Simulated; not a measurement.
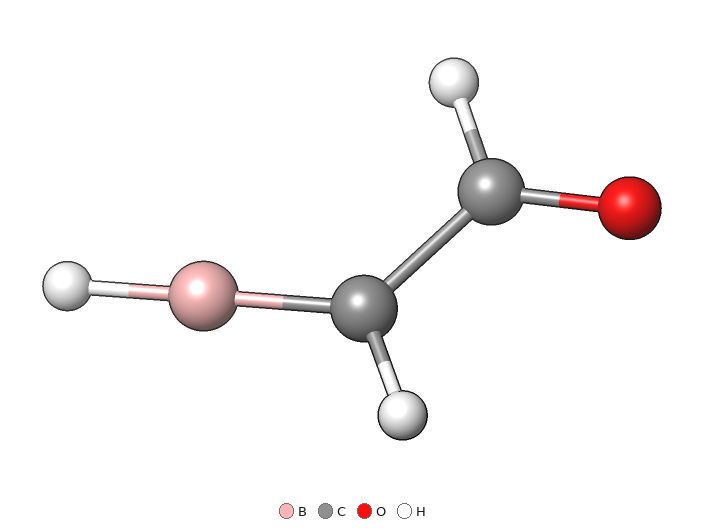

Source: calculation with the program.

Question: Give the formula.

Answer: C2H3BO, 7 atoms: 2 carbon, 3 hydrogen, 1 boron and 1 oxygen.

Question: Give the symmetry (Schoenflies symbol).

Answer: Cs.

The PBE0-D4/def2-TZVP run behind this (7 atoms in its input) took 23 s of wall time on 2 threads of Arm Neoverse V1. The host was shared, so the time is rough. The program was a development build.
